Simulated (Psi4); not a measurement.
BH2SeF: geometry relaxation (part 1 of 2)

BH2SeF, SMILES FB[SeH], computed with M06-2X/6-31G**, RKS (Psi4 1.11).

The run did not end well.

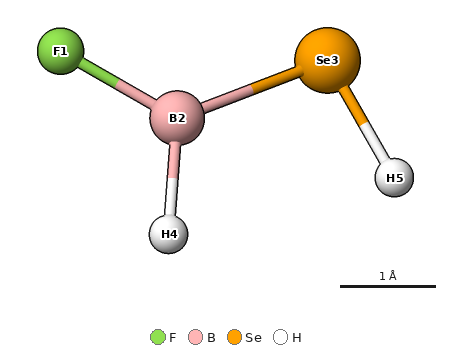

Fig. 1: The starting structure (ball-and-stick view, seen at a tilt; atoms are numbered from 1 in the order of the input).

Input (bfh2se_ase.py)
```python
import numpy as np
from ase.calculators.psi4 import Psi4
from ase.io import read
from ase.optimize import BFGS

a = read('bfh2se.sdf')
calc = Psi4(atoms=a, method='m06-2x', basis='6-31G**', memory='1600MB', num_threads=1, charge=0, multiplicity=1, label='psi4-calc', reference='rks')
a.calc = calc

opt = BFGS(a)
done = opt.run(fmax=0.02, steps=60)
print('converged:', done)
for s, p in zip(a.symbols, a.positions):
    print(f'{s:2s} {p[0]:12.6f} {p[1]:12.6f} {p[2]:12.6f}')
```

File bfh2se.sdf
```

     RDKit          3D

  5  4  0  0  0  0  0  0  0  0999 V2000
   -0.3433   -1.6895    0.8557 F   0  0  0  0  0  0  0  0  0  0  0  0
   -0.1705   -0.5359    0.0524 B   0  0  0  0  0  0  0  0  0  0  0  0
    1.1322    0.8055    0.4433 Se  0  0  0  0  0  2  0  0  0  0  0  0
   -1.1384   -0.3080   -0.7977 H   0  0  0  0  0  0  0  0  0  0  0  0
    0.6050    1.6894   -0.5800 H   0  0  0  0  0  0  0  0  0  0  0  0
  2  1  1  0
  3  2  1  0
  4  2  1  0
  5  3  1  0
M  END
$$$$
```

Run on 1 thread of Intel Xeon (Granite Rapids), 64 GiB of memory available, shared host.

Run as:
```bash
python bfh2se_ase.py
```

What the program printed
```
gradient() will perform analytic gradient computation.

   => Loading Basis Set <=

    Name: 6-31G**
    Role: ORBITAL
    Keyword: BASIS

         ---------------------------------------------------------
                                   SCF
                              RKS Reference
                        1 Threads,   1525 MiB Core
         ---------------------------------------------------------

  ==> Geometry <==

    Molecular point group: c1
    Full point group: C1

    Geometry (in Angstrom), charge = 0, multiplicity = 1:

       Center              X                  Y                   Z               Mass
    ------------   -----------------  -----------------  -----------------  -----------------
         F           -1.599034159475     0.035235303516    -1.438838924916    18.998403162730
         B           -0.557568105387     0.689731701139    -0.958433588687    11.009305360000
         SE           0.442603378083    -0.137829458426     0.484758764301    79.916521800000
         H           -0.250058892844     1.751668337089    -1.403307792440     1.007825032230
         H            1.387370046943     0.978934113602     0.557025649409     1.007825032230

  Running in c1 symmetry.

  Rotational constants: A =      1.57850  B =      0.12012  C =      0.11163 [cm^-1]
  Rotational constants: A =  47322.15625  B =   3601.16201  C =   3346.49924 [MHz]
  Nuclear repulsion =  147.746943973597752

  Charge       = 0
  Multiplicity = 1
  Electrons    = 50
  Nalpha       = 25
  Nbeta        = 25

  ==> Algorithm <==

  SCF Algorithm Type is DF.
  DIIS enabled.
  MOM disabled.
  Fractional occupation disabled.
  Guess Type is SAD.
  Energy threshold   = 1.00e-08
  Density threshold  = 1.00e-08
  Integral threshold = 1.00e-12

  ==> Primary Basis <==

  Basis Set: 6-31G**
    Blend: 6-31G**
    Number of shells: 30
    Number of basis functions: 75
    Number of Cartesian functions: 75
    Spherical Harmonics?: false
    Max angular momentum: 2

  ==> DFT Potential <==

   => LibXC <=

    Version 7.1.2

   => Composite Functional: M06-2X <=

    Deriv               =              1
    GGA                 =           TRUE
    Meta                =           TRUE

    Exchange Hybrid     =           TRUE
    MP2 Hybrid          =          FALSE

   => Exchange Functionals <=

    1.0000   XC_HYB_MGGA_X_M06_2X

   => Exact (HF) Exchange <=

    0.5400               HF

   => Correlation Functionals <=

    1.0000   XC_MGGA_C_M06_2X

   => LibXC Density Thresholds  <==

    XC_MGGA_C_M06_2X:  1.00E-12
    XC_HYB_MGGA_X_M06_2X:  1.00E-15

   => Molecular Quadrature <=

    Radial Scheme          =       TREUTLER
    Pruning Scheme         =           NONE
    Nuclear Scheme         =       TREUTLER

    Blocking Scheme        =         OCTREE
    BS radius alpha        =              1
    Pruning alpha          =              1
    Radial Points          =             75
    Spherical Points       =            302
    Total Points           =         108050
    Total Blocks           =            852
    Max Points             =            256
    Max Functions          =             74
    Weights Tolerance      =       1.00E-15

   => Loading Basis Set <=

    Name: (6-31G** AUX)
    Role: JKFIT
    Keyword: DF_BASIS_SCF

  ==> Integral Setup <==

  DFHelper Memory: AOs need 0.020 GiB; user supplied 0.684 GiB.
  SCF_SUBTYPE=INCORE selected. In-core MEM_DF algorithm will be used.
  Using in-core AOs.

  ==> MemDFJK: Density-Fitted J/K Matrices <==

    J tasked:                   Yes
    K tasked:                   Yes
    wK tasked:                   No
    Memory [MiB]:               700
    Algorithm:                 Core
    Schwarz Cutoff:           1E-12
    Mask sparsity (%):       1.9556
    Fitting Condition:        1E-10

   => Auxiliary Basis Set <=

  Basis Set: (6-31G** AUX)
    Blend: CC-PVDZ-JKFIT
    Number of shells: 113
    Number of basis functions: 421
    Number of Cartesian functions: 421
    Spherical Harmonics?: false
    Max angular momentum: 3

  Cached 100.0% of DFT collocation blocks in 0.433 [GiB].

  Minimum eigenvalue in the overlap matrix is 6.7625419742E-04.
  Reciprocal condition number of the overlap matrix is 1.1031023412E-04.
    Using symmetric orthogonalization.

  ==> Pre-Iterations <==

  SCF Guess: Superposition of Atomic Densities via on-the-fly atomic UHF (no occupation information).

   -------------------------
    Irrep   Nso     Nmo
   -------------------------
     A         75      75
   -------------------------
    Total      75      75
   -------------------------

  ==> Iterations <==

                           Total Energy        Delta E     RMS |[F,P]|

   @DF-RKS iter SAD: -2523.87700197114555   -2.52388e+03   0.00000e+00
   @DF-RKS iter   1: -2526.16733612913276   -2.29033e+00   2.86622e-02 ADIIS/DIIS
   @DF-RKS iter   2: -2526.28524814640559   -1.17912e-01   2.65397e-02 ADIIS/DIIS
   @DF-RKS iter   3: -2526.84724178096894   -5.61994e-01   9.94448e-04 ADIIS/DIIS
   @DF-RKS iter   4: -2526.84923962011226   -1.99784e-03   5.63028e-04 ADIIS/DIIS
   @DF-RKS iter   5: -2526.85043085042571   -1.19123e-03   5.52755e-05 DIIS
   @DF-RKS iter   6: -2526.85044104965255   -1.01992e-05   3.09163e-05 DIIS
   @DF-RKS iter   7: -2526.85044337597492   -2.32632e-06   7.25271e-06 DIIS
   @DF-RKS iter   8: -2526.85044374853624   -3.72561e-07   1.80199e-06 DIIS
   @DF-RKS iter   9: -2526.85044377196573   -2.34295e-08   4.03228e-07 DIIS
   @DF-RKS iter  10: -2526.85044377272470   -7.58973e-10   6.78624e-08 DIIS
   @DF-RKS iter  11: -2526.85044377275108   -2.63753e-11   1.36604e-08 DIIS
   @DF-RKS iter  12: -2526.85044377275153   -4.54747e-13   2.84336e-09 DIIS
  Energy and wave function converged.

  ==> Post-Iterations <==

   Electrons on quadrature grid:
      Ntotal   =   49.9999967119 ; deviation = -3.288e-06

    Orbital Energies [Eh]
    ---------------------

    Doubly Occupied:

       1A   -456.366206     2A    -58.936541     3A    -53.003338
       4A    -53.002265     5A    -53.001597     6A    -25.274917
       7A     -8.154615     8A     -7.139017     9A     -6.093476
      10A     -6.088975    11A     -6.085161    12A     -2.273401
      13A     -2.271156    14A     -2.267678    15A     -2.264119
      16A     -2.264087    17A     -1.363398    18A     -0.807948
      19A     -0.651518    20A     -0.576270    21A     -0.553902
      22A     -0.506401    23A     -0.451987    24A     -0.368116
      25A     -0.321646

    Virtual:

      26A      0.017339    27A      0.049034    28A      0.126904
      29A      0.174568    30A      0.215072    31A      0.232997
      32A      0.308531    33A      0.321413    34A      0.353663
      35A      0.430814    36A      0.468160    37A      0.571960
      38A      0.589166    39A      0.622692    40A      0.671030
      41A      0.698775    42A      0.768306    43A      0.836146
      44A      0.939162    45A      1.084376    46A      1.199663
      47A      1.202586    48A      1.347886    49A      1.405196
      50A      1.462166    51A      1.543298    52A      1.602616
      53A      1.678325    54A      1.790329    55A      1.820482
      56A      1.910831    57A      1.975381    58A      2.100448
      59A      2.126450    60A      2.289632    61A      2.306464
      62A      2.433011    63A      2.589084    64A      2.674429
      65A      3.093920    66A      3.226718    67A      3.476247
      68A      4.329305    69A      4.449377    70A      4.487533
      71A      4.529457    72A      4.620654    73A      4.684646
      74A      5.494803    75A     89.947847

    Final Occupation by Irrep:
              A
    DOCC [    25 ]
    NA   [    25 ]
    NB   [    25 ]

  @DF-RKS Final Energy: -2526.85044377275153

   => Energetics <=

    Nuclear Repulsion Energy =            147.7469439735977517
    One-Electron Energy =               -3810.7926717243885832
    Two-Electron Energy =                1184.5330027528423216
    DFT Exchange-Correlation Energy =     -48.3377187748029158
    Empirical Dispersion Energy =           0.0000000000000000
    VV10 Nonlocal Energy =                  0.0000000000000000
    Total Energy =                      -2526.8504437727515324

Computation Completed

Properties will be evaluated at   0.000000,   0.000000,   0.000000 [a0]

Properties computed using the SCF density matrix

 Multipole Moments:

 ------------------------------------------------------------------------------------
     Multipole            Electronic (a.u.)      Nuclear  (a.u.)        Total (a.u.)
 ------------------------------------------------------------------------------------

 L = 1.  Multiply by 2.5417464519 to convert [e a0] to [Debye]
 Dipole X            :          2.1793413           -1.8771064            0.3022348
 Dipole Y            :         -2.9958597            3.4207390            0.4248793
 Dipole Z            :          3.9596238           -3.9801457           -0.0205220
 Magnitude           :                                                    0.5218136

 ------------------------------------------------------------------------------------

	total time  =          4 seconds =       0.07 minutes

         ------------------------------------------------------------
                                   SCF GRAD
         ------------------------------------------------------------

  ==> Geometry <==

    Molecular point group: c1
    Full point group: C1

    Geometry (in Angstrom), charge = 0, multiplicity = 1:

       Center              X                  Y                   Z               Mass
    ------------   -----------------  -----------------  -----------------  -----------------
         F           -1.599034159475     0.035235303516    -1.438838924916    18.998403162730
         B           -0.557568105387     0.689731701139    -0.958433588687    11.009305360000
         SE           0.442603378083    -0.137829458426     0.484758764301    79.916521800000
         H           -0.250058892844     1.751668337089    -1.403307792440     1.007825032230
         H            1.387370046943     0.978934113602     0.557025649409     1.007825032230

  Nuclear repulsion =  147.746943973597752

  ==> Basis Set <==

  Basis Set: 6-31G**
    Blend: 6-31G**
    Number of shells: 30
    Number of basis functions: 75
    Number of Cartesian functions: 75
    Spherical Harmonics?: false
    Max angular momentum: 2

  ==> DFJKGrad: Density-Fitted SCF Gradients <==

    Gradient:                    1
    J tasked:                  Yes
    K tasked:                  Yes
    wK tasked:                  No
    Integrals threads:           1
    Memory [MiB]:             1144
    Schwarz Cutoff:          1E-12
    Fitting Condition:       1E-10

   => Auxiliary Basis Set <=

  Basis Set: (6-31G** AUX)
    Blend: CC-PVDZ-JKFIT
    Number of shells: 113
    Number of basis functions: 421
    Number of Cartesian functions: 421
    Spherical Harmonics?: false
    Max angular momentum: 3

  ==> DFT Potential <==

   => LibXC <=

    Version 7.1.2

   => Composite Functional: M06-2X <=

    Deriv               =              1
    GGA                 =           TRUE
    Meta                =           TRUE

    Exchange Hybrid     =           TRUE
    MP2 Hybrid          =          FALSE

   => Exchange Functionals <=

    1.0000   XC_HYB_MGGA_X_M06_2X

   => Exact (HF) Exchange <=

    0.5400               HF

   => Correlation Functionals <=

    1.0000   XC_MGGA_C_M06_2X

   => LibXC Density Thresholds  <==

    XC_MGGA_C_M06_2X:  1.00E-12
    XC_HYB_MGGA_X_M06_2X:  1.00E-15

   => Molecular Quadrature <=

    Radial Scheme          =       TREUTLER
    Pruning Scheme         =           NONE
    Nuclear Scheme         =       TREUTLER

    Blocking Scheme        =         OCTREE
    BS radius alpha        =              1
    Pruning alpha          =              1
    Radial Points          =             75
    Spherical Points       =            302
    Total Points           =         108050
    Total Blocks           =            852
    Max Points             =            256
    Max Functions          =             74
    Weights Tolerance      =       1.00E-15

  -Total Gradient:
     Atom            X                  Y                   Z
    ------   -----------------  -----------------  -----------------
       1       -0.000541335690    -0.000939743911     0.000065656279
       2        0.000061640909    -0.000430777507     0.000462269886
       3       -0.000473651168    -0.000957273033     0.000289537453
       4        0.000890540612     0.001877167860    -0.000471891845
       5        0.000197132410     0.001434847436    -0.000896306316

	total time  =          0 seconds =       0.00 minutes
```

Standard output
```
Step     Time          Energy          fmax
BFGS:    0 18:23:34   -68758.688684        3.905216
BFGS:    1 18:23:38   -68759.001764        1.440127
BFGS:    2 18:23:42   -68759.071525        0.930070
BFGS:    3 18:23:47   -68759.087758        0.604383
BFGS:    4 18:23:51   -68759.099477        0.200431
BFGS:    5 18:23:56   -68759.100647        0.120430
BFGS:    6 18:24:00   -68759.101863        0.104235
BFGS:    7 18:24:04   -68759.102099        0.070199
BFGS:    8 18:24:09   -68759.102245        0.067699
BFGS:    9 18:24:13   -68759.102474        0.083709
BFGS:   10 18:24:17   -68759.102877        0.130653
BFGS:   11 18:24:21   -68759.103317        0.123151
BFGS:   12 18:24:25   -68759.103632        0.065757
BFGS:   13 18:24:30   -68759.103818        0.045458
BFGS:   14 18:24:34   -68759.103988        0.052433
BFGS:   15 18:24:38   -68759.104158        0.071056
BFGS:   16 18:24:42   -68759.104204        0.062390
BFGS:   17 18:24:47   -68759.104135        0.039083
BFGS:   18 18:24:51   -68759.104051        0.040911
BFGS:   19 18:24:57   -68759.103916        0.073172
BFGS:   20 18:25:02   -68759.103592        0.141267
BFGS:   21 18:25:07   -68759.102774        0.241273
BFGS:   22 18:25:12   -68759.100858        0.363794
BFGS:   23 18:25:17   -68759.097445        0.446734
BFGS:   24 18:25:21   -68759.094519        0.408703
BFGS:   25 18:25:27   -68759.093856        0.257238
BFGS:   26 18:25:33   -68759.092884        0.167795
BFGS:   27 18:25:37   -68759.084849        0.373600
BFGS:   28 18:25:42   -68759.083306        0.338218
BFGS:   29 18:25:47   -68759.080826        0.241634
BFGS:   30 18:25:51   -68759.071069        0.865585
BFGS:   31 18:25:56   -68759.071185        0.428727
BFGS:   32 18:26:01   -68759.064555        0.747563
BFGS:   33 18:26:05   -68759.079149        0.408606
BFGS:   34 18:26:11   -68759.083140        0.216780
BFGS:   35 18:26:16   -68759.084358        0.265985
BFGS:   36 18:26:21   -68759.085433        0.423492
BFGS:   37 18:26:25   -68759.089616        0.481600
BFGS:   38 18:26:30   -68759.099564        0.215543
BFGS:   39 18:26:34   -68759.097265        0.351775
BFGS:   40 18:26:39   -68759.099457        0.320922
BFGS:   41 18:26:44   -68759.100498        0.315584
BFGS:   42 18:26:49   -68759.100561        0.121919
BFGS:   43 18:26:53   -68759.098104        0.138399
BFGS:   44 18:26:58   -68759.098998        0.099592
BFGS:   45 18:27:02   -68759.099194        0.097680
BFGS:   46 18:27:06   -68759.097843        0.161453
BFGS:   47 18:27:10   -68759.092086        0.301701
BFGS:   48 18:27:15   -68759.093558        0.326321
BFGS:   49 18:27:20   -68759.093005        0.429043
BFGS:   50 18:27:24   -68759.096698        0.224682
BFGS:   51 18:27:29   -68759.090491        0.321304
BFGS:   52 18:27:34   -68759.099479        0.187146
BFGS:   53 18:27:38   -68759.099925        0.188052
BFGS:   54 18:27:42   -68759.097158        0.308732
BFGS:   55 18:27:47   -68759.098466        0.262643
BFGS:   56 18:27:51   -68759.096532        0.487716
BFGS:   57 18:27:55   -68759.097234        0.407660
BFGS:   58 18:27:59   -68759.087305        0.872527
BFGS:   59 18:28:04   -68759.098911        0.365128
BFGS:   60 18:28:08   -68759.102851        0.109560
converged: False
F     -0.207885    -0.751591     0.293047
B      0.833581    -0.097095     0.773453
Se     1.833752    -0.924656     2.216645
H      1.141090     0.964842     0.328578
H      2.778519     0.192108     2.288912
```

Trajectory as extended XYZ (Å, eV, eV/Å), 39 of the 61 frames kept, from step=0 to step=60
```
5
Properties=species:S:1:pos:R:3:forces:R:3 step=0 energy=-68758.68924
F    -0.3433   -1.6895    0.8557    0.9382   2.6963  -1.9347
B    -0.1705   -0.5359    0.0524   -3.2010  -2.1503   0.6169
Se    1.1322    0.8055    0.4433    0.4716  -0.2150   0.3028
H    -1.1384   -0.3080   -0.7977    1.9133  -0.4882   1.2477
H     0.6050    1.6894   -0.5800   -0.0449   0.1371  -0.1874
5
Properties=species:S:1:pos:R:3:forces:R:3 step=2 energy=-68759.07209
F    -0.3201   -1.6316    0.8168    0.1269  -0.2512  -0.0034
B    -0.2497   -0.5599    0.0634   -0.0333   0.9168   0.1528
Se    1.1369    0.7952    0.4505   -0.3502  -0.4102  -0.1965
H    -1.0841   -0.3220   -0.7586    0.1985  -0.2086   0.0123
H     0.6055    1.6945   -0.5797    0.1061  -0.0448   0.0803
5
Properties=species:S:1:pos:R:3:forces:R:3 step=3 energy=-68759.08832
F    -0.3124   -1.6270    0.8158    0.1003  -0.0402  -0.1012
B    -0.2528   -0.5427    0.0688    0.1373   0.4330   0.3986
Se    1.1353    0.7917    0.4499   -0.2324  -0.2607  -0.1351
H    -1.0727   -0.3225   -0.7531   -0.0608  -0.1009  -0.1873
H     0.6110    1.6983   -0.5763    0.1003  -0.0291   0.0673
5
Properties=species:S:1:pos:R:3:forces:R:3 step=5 energy=-68759.10121
F    -0.2994   -1.6185    0.8117    0.0695  -0.0088   0.0014
B    -0.2532   -0.5163    0.0876   -0.1018  -0.0158   0.0605
Se    1.1320    0.7859    0.4482    0.0869   0.0376   0.0485
H    -1.0630   -0.3226   -0.7536   -0.0751  -0.0181  -0.0924
H     0.6213    1.7041   -0.5702    0.0634   0.0009   0.0220
5
Properties=species:S:1:pos:R:3:forces:R:3 step=6 energy=-68759.10242
F    -0.2971   -1.6189    0.8097    0.0362  -0.0058   0.0220
B    -0.2600   -0.5130    0.0915   -0.0792  -0.0129  -0.0666
Se    1.1324    0.7856    0.4482    0.0462   0.0228   0.0524
H    -1.0673   -0.3244   -0.7593   -0.0199  -0.0182   0.0135
H     0.6230    1.7041   -0.5699    0.0603   0.0105   0.0175
```

Run time: the Psi4 run behind this (5 atoms in its input) lasted 4.7 min of wall time on one thread of Intel Xeon 6975P-C (Granite Rapids). The machine was shared with other jobs.
